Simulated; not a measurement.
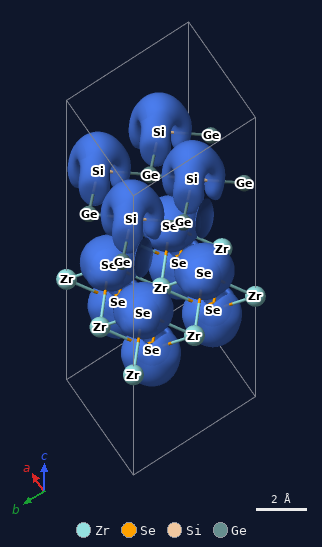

The picture shows: ZrSiGeSe2 (slab). Isosurface of the ELF at 0.75 (blue), seen at an oblique angle. Only the valence region is drawn (cores and ρ < 0.01 e/Å³ removed). Sticks mark near contacts.

A point of a scan over the structure, not its minimum; PAW files of the earlier set (soft_1).

Theory: DFT PBE+D3(BJ), scalar-relativistic, plane waves, PAW.

Core electrons are frozen (PAW), and the valence fields are smoothed inside the atomic spheres.

```yaml
crystal:
  lattice:
    - [3.83764, 0.00000, 0.00000]
    - [-1.91882, 3.32350, 0.00000]
    - [0.00000, 0.00000, 21.27562]
  atoms:
    - { symbol: Zr, position: [0.00000, 0.00000, 0.28424] }
    - { symbol: Se, position: [0.33333, 0.66667, 0.35806] }
    - { symbol: Se, position: [0.66667, 0.33333, 0.21151] }
    - { symbol: Si, position: [0.66667, 0.66667, 0.53218] }
    - { symbol: Ge, position: [0.33333, 0.00000, 0.50069] }
```

Q: What do the ELF domains correspond to?

A: At this value the surface marks out one region on Si in which the atom's valence shell and bonds are merged and two regions wrapped around Se (the valence shell of each), counted in one cell of 5 atoms. Counts are for one cell; the picture repeats the cell along the surface. Profiles from the grid: Si–Ge (2.31 Å): the ELF peaks at about 0.90 between the atoms. Zr–Se (2.70 Å): the ELF is about 0.45 at the midpoint.

Cost: a run of the PBE+D3(BJ) relaxation behind this (5 atoms in its input) needed 5.9 min on one thread of Arm Neoverse V1, with a peak memory of 0.67 GiB. Command: `dft run input.yaml --threads 1 --pin off --max-ram 3072MiB --backend cpu --events-out ev --progress --plain --runs-dir out`. The host was shared, so the time is rough. The program was a development build.
